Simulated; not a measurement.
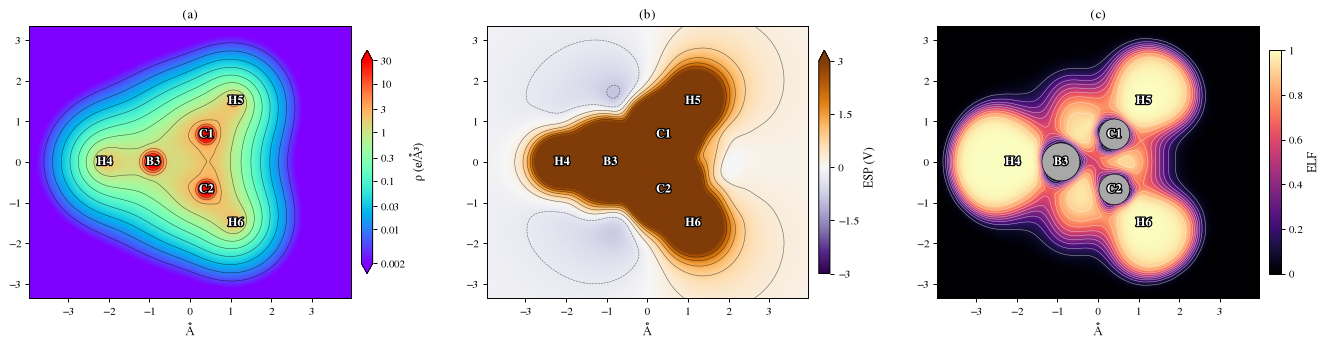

The picture shows: C2H3B (SMILES B1C=C1). (a) total electron density; (b) molecular electrostatic potential; (c) electron localisation function on the molecular plane. Grey discs cover the atomic cores in the ELF map.

Geometry: B3LYP-D3(BJ)/def2-SVP.

These are results of isolated molecule in a Gaussian basis; Kohn-Sham density functional theory, functional PBE0, not measurements.

Input

```
crystal:
  periodic: [false, false, false]
  atoms:
    - {symbol: C, position_ang: [-0.678370, -0.237272, 0.014037]}
    - {symbol: C, position_ang: [-1.850823, -0.830158, 0.342775]}
    - {symbol: B, position_ang: [-1.857506, 0.638564, 0.178010]}
    - {symbol: H, position_ang: [-2.395470, 1.702210, 0.177650]}
    - {symbol: H, position_ang: [0.358535, -0.515696, -0.185825]}
    - {symbol: H, position_ang: [-2.241094, -1.830260, 0.543071]}
basis:
  gaussian: {orbitals: def2-TZVPD}
total_charge: 0
hamiltonian: {xc: {name: PBE0}}
output: {forces: true, orbitals: {seedname: orbitals}}
```

Command:

```sh
dft run input.yaml --threads 1 --pin off --max-ram 2610MiB --events-out events.jsonl --progress --plain --runs-dir runs
```

**Interpret the plot.**

The plane passes through C, B and H nuclei.
C–C (1.35 Å): ρ at the midpoint is about 2.2 e/Å³; the ELF peaks at about 0.85 between the atoms; localised, covalent bonding.
C–B (1.48 Å): ρ at the midpoint is about 1.5 e/Å³; the ELF peaks at about 0.85 between the atoms (a covalent bond).
C–H (1.09 Å): ρ at the midpoint is about 2 e/Å³; the ELF climbs to about 1 towards the hydrogen, as it does in any bond to H; a covalent bond by its length.
B–H (1.19 Å): ρ is about 1.3 e/Å³ halfway; the ELF climbs to about 1 towards the hydrogen (a covalent bond by its length).
Outside the dense part of the molecule the potential is most negative (−0.9 V) near C1 and C2.

Time and hardware: the run behind this (6 atoms in its input) needed 3 s on one thread of Arm Neoverse V1. The host was shared, so the time is rough. The program was a development build.
